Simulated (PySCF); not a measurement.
# C₃H₇Ge−: runs on many settings, part 2 of 2

PySCF 2.14.0. Atoms count from 0. The steps go on from the part before.

**5. Spin-spin couplings: B97-D/def2-TZVPP**

What the job is given:

```
{"job": {"kind": "j", "xc": "B97-D", "basis": "def2-TZVPP"}, "charge": -1, "multiplicity": 1}
C     -0.461200     1.592311    -0.225803
C      0.040222     0.374153    -0.096493
C     -0.827470    -0.735161     0.398472
Ge     1.994983    -0.012620    -0.569652
H      0.143868     2.419587    -0.578265
H     -1.498082     1.856861     0.006362
H     -0.374933    -1.169017     1.290494
H     -1.853979    -0.417751     0.636264
H     -0.866140    -1.523004    -0.354509
H      2.173839    -0.942143     0.850095
H      1.534316    -1.440546    -1.382930
```

Method: B97-D/def2-TZVPP indirect spin-spin coupling, non-relativistic, gas phase.

Log:

```text
coarse grid: 40264 points
cycle   1  E = -2196.3851523799  dE = -5.657e-01  |g| = 6.972e-01  |ddm| = 2.491e+00
cycle   2  E = -2196.1549876312  dE =  2.302e-01  |g| = 1.142e+00  |ddm| = 9.035e+00
cycle   3  E = -2196.4838867512  dE = -3.289e-01  |g| = 2.807e-01  |ddm| = 7.160e+00
cycle   4  E = -2196.5034150878  dE = -1.953e-02  |g| = 8.092e-02  |ddm| = 3.908e-01
cycle   5  E = -2196.5046365784  dE = -1.221e-03  |g| = 4.242e-02  |ddm| = 2.472e-01
cycle   6  E = -2196.5051893880  dE = -5.528e-04  |g| = 8.801e-03  |ddm| = 8.631e-02
cycle   7  E = -2196.5052109244  dE = -2.154e-05  |g| = 2.032e-03  |ddm| = 2.214e-02
cycle   8  E = -2196.5052121536  dE = -1.229e-06  |g| = 5.384e-04  |ddm| = 8.360e-03
final grid: 84272 points
cycle   9  E = -2196.5051953710  dE = -2.461e-07  |g| = 8.055e-04  |ddm| = 1.341e-02
cycle  10  E = -2196.5051952053  dE =  1.656e-07  |g| = 1.325e-03  |ddm| = 6.119e-03
cycle  11  E = -2196.5051954675  dE = -2.622e-07  |g| = 2.263e-04  |ddm| = 3.801e-03
cycle  12  E = -2196.5051954805  dE = -1.296e-08  |g| = 5.635e-05  |ddm| = 2.785e-04
cycle  13  E = -2196.5051954813  dE = -8.213e-10  |g| = 9.461e-06  |ddm| = 1.324e-04
converged SCF energy = -2196.5051954813

Indirect spin-spin couplings (Hz)
  i      j    bonds     total        FC       PSO       DSO        SD
  0 C    1 C    1     67.635    75.403    -7.989     0.222         -
  0 C    2 C    2      1.446     1.711    -0.240    -0.026         -
  0 C    4 H    1    138.840   137.075     1.001     0.764         -
  0 C    5 H    1    127.230   125.358     1.133     0.739         -
  0 C    6 H    3      6.530     6.647     0.240    -0.357         -
  0 C    7 H    3      8.637     8.840    -0.269     0.066         -
  0 C    8 H    3      6.329     6.450     0.230    -0.351         -
  0 C    9 H    3      6.282     6.467     0.188    -0.373         -
  0 C   10 H    3      6.331     6.515     0.188    -0.373         -
  1 C    2 C    1     27.810    29.326    -1.771     0.255         -
  1 C    4 H    2      0.746     2.420    -1.418    -0.255         -
  1 C    5 H    2     -6.570    -4.684    -1.521    -0.365         -
  1 C    6 H    2     -8.654    -8.655    -0.100     0.101         -
  1 C    7 H    2     -5.760    -5.567    -0.122    -0.071         -
  1 C    8 H    2     -8.556    -8.567    -0.086     0.096         -
  1 C    9 H    2     -7.088    -7.072    -0.152     0.136         -
  1 C   10 H    2     -7.120    -7.105    -0.152     0.136         -
  2 C    4 H    3     14.195    14.328     0.340    -0.473         -
  2 C    5 H    3     10.117    10.207    -0.109     0.019         -
  2 C    6 H    1    112.938   110.885     1.304     0.749         -
  2 C    7 H    1    102.325   100.132     1.460     0.733         -
  2 C    8 H    1    112.675   110.614     1.313     0.748         -
  2 C    9 H    3      4.730     4.614    -0.087     0.203         -
  2 C   10 H    3      4.743     4.626    -0.087     0.205         -
  4 H    5 H    2      3.444     3.286     3.047    -2.890         -
  4 H    6 H    4     -2.198    -1.892     1.375    -1.682         -
  4 H    7 H    4     -0.371    -0.080     1.295    -1.586         -
  4 H    8 H    4     -2.316    -2.011     1.375    -1.680         -
  4 H    9 H    4     -1.875    -0.833     0.669    -1.711         -
  4 H   10 H    4     -1.883    -0.838     0.672    -1.718         -
  5 H    6 H    4     -2.096    -1.984     1.016    -1.128         -
  5 H    8 H    4     -2.151    -2.047     0.987    -1.090         -
  5 H    9 H    4     -0.852    -0.393     0.864    -1.324         -
  5 H   10 H    4     -0.839    -0.383     0.861    -1.318         -
  6 H    7 H    2     -9.211    -9.360     2.522    -2.373         -
  6 H    8 H    2    -14.826   -15.133     2.429    -2.122         -
  6 H    9 H    4      0.910    -0.255    -1.198     2.362         -
  6 H   10 H    4     -0.396    -0.724     0.039     0.289         -
  7 H    8 H    2     -9.309    -9.458     2.521    -2.372         -
  7 H    9 H    4      0.461     0.472     0.856    -0.867         -
  7 H   10 H    4      0.523     0.540     0.866    -0.884         -
  8 H    9 H    4     -0.423    -0.730     0.073     0.234         -
  8 H   10 H    4      0.927    -0.220    -1.169     2.316         -
  9 H   10 H    2    -12.069   -12.173     0.062     0.042         -
```

It took 24 s on 1 thread of Arm Neoverse V2, shared host; peak memory 0.72 GiB.

The basis is not made for couplings: without tight functions at the nuclei these values are rough.

Couplings of 1 Hz or more, nine at most for each number of bonds, with means over like pairs (isotopes 13C, 1H):

```
  pair  bonds  J (Hz)  Fermi contact (Hz)  dihedral (°)
 C0–H4      1   138.8               137.1             –
 C0–H5      1   127.2               125.4             –
 C2–H6      1   109.3               107.2             –
 C0–C1      1    67.6                75.4             –
 C1–C2      1    27.8                29.3             –
H9–H10      2   -12.1               -12.2             –
 H6–H7      2   -11.1               -11.3             –
 C1–H6      2    -7.7                -7.6             –
 C1–H9      2    -7.1                -7.1             –
 C1–H5      2    -6.6                -4.7             –
 H4–H5      2     3.4                 3.3             –
 C0–C2      2     1.4                 1.7             –
 C2–H4      3    14.2                14.3           180
 C2–H5      3    10.1                10.2             0
 C0–H6      3     7.2                 7.3             –
 C0–H9      3     6.3                 6.5           136
 C2–H9      3     4.7                 4.6           -44
 H4–H9      4    -1.9                -0.8             –
 H4–H6      4    -1.6                -1.3             –
 H5–H6      4    -1.4                -1.3             –
```

The spin-dipole term was not solved, so all couplings lack that part.

The response was solved for the nuclei of C, H alone, so couplings that need other nuclei can be missing.

Quadrupole couplings from the field gradients of the same density:

```
atom  isotope  eQq/h (MHz)     η
 Ge3     73Ge         74.0  0.03
```

Shifts (CAM-B3LYP/3-21G, unscaled) and these couplings together give the proton spectrum at 300 MHz below.

1H NMR δ 5.21 (dq, J = 3.4, 1.4 Hz, 1H), 5.05 (d, J = 1.9 Hz, 2H), 4.91 (d of sext, J = 3.4, 1.7 Hz, 1H), 2.32 (t, J = 1.5 Hz, 3H). The letters are first-order; like nuclei with unlike couplings give more lines.

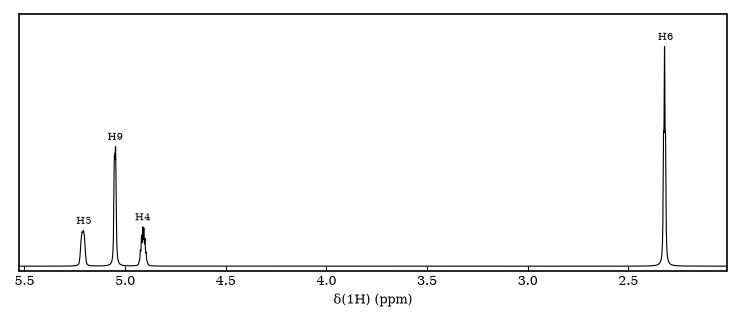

Simulated proton spectrum at 300 MHz, by exact diagonalisation of each spin system; lines 1.2 Hz wide, exchangeable protons uncoupled.

**6. Shielding tensors: HSE06/aug-cc-pVDZ**

The job, as its differences from that of step 5:

```diff
@@ -1,2 +1,2 @@
-{"job": {"kind": "j", "xc": "B97-D", "basis": "def2-TZVPP"}, "charge": -1, "multiplicity": 1}
+{"job": {"kind": "nmr", "xc": "HSE06", "basis": "aug-cc-pVDZ", "pop": true}, "charge": -1, "multiplicity": 1}
 C     -0.461200     1.592311    -0.225803
```

Method: GIAO HSE06/aug-cc-pVDZ NMR shielding, non-relativistic, gas phase.

Log:

```text
coarse grid: 40264 points
cycle   1  E = -2195.0145817174  dE = -5.182e-01  |g| = 4.466e-01  |ddm| = 9.128e+00
cycle   2  E = -2194.9382851194  dE =  7.630e-02  |g| = 6.777e-01  |ddm| = 3.654e+00
cycle   3  E = -2195.0821624745  dE = -1.439e-01  |g| = 1.298e-01  |ddm| = 2.471e+00
cycle   4  E = -2195.0863751705  dE = -4.213e-03  |g| = 4.186e-02  |ddm| = 3.510e-01
cycle   5  E = -2195.0867708500  dE = -3.957e-04  |g| = 1.392e-02  |ddm| = 1.316e-01
cycle   6  E = -2195.0868390840  dE = -6.823e-05  |g| = 3.721e-03  |ddm| = 4.441e-02
cycle   7  E = -2195.0868427480  dE = -3.664e-06  |g| = 6.039e-04  |ddm| = 1.081e-02
final grid: 84272 points
cycle   8  E = -2195.0866805229  dE = -1.687e-07  |g| = 5.855e-04  |ddm| = 2.226e-02
cycle   9  E = -2195.0866805117  dE =  1.116e-08  |g| = 7.031e-04  |ddm| = 4.397e-03
cycle  10  E = -2195.0866806571  dE = -1.454e-07  |g| = 1.375e-04  |ddm| = 2.520e-03
cycle  11  E = -2195.0866806629  dE = -5.757e-09  |g| = 2.727e-05  |ddm| = 3.523e-04
cycle  12  E = -2195.0866806631  dE = -2.019e-10  |g| = 7.034e-06  |ddm| = 7.438e-05
converged SCF energy = -2195.0866806631

GIAO shielding tensors (ppm)
atom      isotropic    diamagn.    paramagn.     s11        s22        s33       span
  0 C       87.677     225.007    -137.329     -2.288    125.152    140.168    142.456
  1 C       14.173     198.635    -184.461   -122.778    -17.543    182.840    305.618
  2 C      159.110     217.957     -58.847    128.452    153.407    195.471     67.019
  3 Ge    1791.600    2752.885    -961.285   1587.361   1784.140   2003.299    415.938
  4 H       26.641      35.903      -9.262     24.056     24.861     31.006      6.951
  5 H       26.371      37.923     -11.552     23.102     26.152     29.858      6.756
  6 H       29.109      26.407       2.702     25.412     29.855     32.059      6.647
  7 H       29.605      32.637      -3.032     26.282     27.730     34.804      8.522
  8 H       29.133      26.431       2.702     25.538     29.726     32.133      6.595
  9 H       27.269      25.871       1.398     22.371     25.597     33.839     11.468
 10 H       27.263      25.861       1.402     22.382     25.604     33.803     11.421
```

Run time: 25 s. Hardware: 1 thread of Arm Neoverse V2, shared host; peak memory 0.82 GiB.

Key values: σ C1 14.2, C0 87.7, C2 159.1, Ge3 1792, H5 26.37, H4 26.64 ppm.

**7. Side by side: NMR shifts**

Shifts (ppm), means over like atoms, with basis size and wall time:

```
              run     C1     C0    C2    H5    H9    H4    H6  functions   time
  CAM-B3LYP/3-21G  153.4  107.0  35.1  5.21  5.05  4.91  2.32         63  6.2 s
   B97-D/pcSseg-1  180.6  109.4  40.3  5.10  4.23  4.83  2.48        127   13 s
HSE06/aug-cc-pVDZ  182.7  109.2  37.8  5.49  4.60  5.22  2.58        168   25 s
```

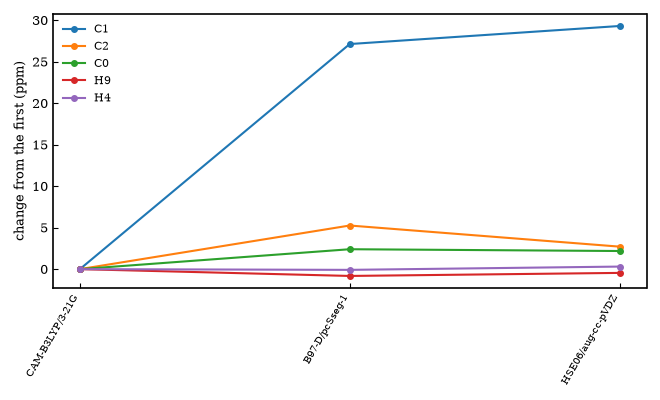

How five of the tabulated atoms move from run to run.

**8. Outcome**

What follows sums up all 2 parts.

```
                                                                quantity                                            value
                                13C shifts against TMS (CAM-B3LYP/3-21G)                           153.4, 107.0, 35.1 ppm
1H shifts against TMS (CAM-B3LYP/3-21G, means over atoms taken as alike)                       5.21, 5.05, 4.91, 2.32 ppm
                                      shieldings of Ge (CAM-B3LYP/3-21G)                                   Ge3 2066.0 ppm
                        largest coupling of the table (B97-D/def2-TZVPP)                          1J(C,H) C0–H4, 138.8 Hz
                                                range of the shift of C1                               153.4 to 182.7 ppm
                                           property runs in this session  5, of which 0 failed and 1 gave unsound results
```

In words: Single values in the summary come from the first run of each kind that ended normally (CAM-B3LYP/3-21G; B97-D/def2-TZVPP), which need not be the best level. At CAM-B3LYP/3-21G: The widest tensor belongs to Ge3: span 357 ppm, with a paramagnetic part of -671 ppm. In the run at B97-D/def2-TZVPP, the largest coupling of the table is C0–H4, 138.8 Hz, of which the Fermi-contact term gives 137.1 Hz. Among the atoms with a shift in every run: Across the 3 runs the shift of C1 moves most, between 153.4 (CAM-B3LYP/3-21G) and 182.7 ppm (HSE06/aug-cc-pVDZ). Spin-orbit coupling is left out, which matters for shieldings and couplings at and beside the heavy atoms. Couplings from bases without tight functions are rough. At B97-D/def2-TZVPP the HOMO lies above zero (+0.51 eV), as often for anions in the gas phase: self-interaction error lifts it, or the electron is held by the finite basis alone; counter-ions and solvent are missing.
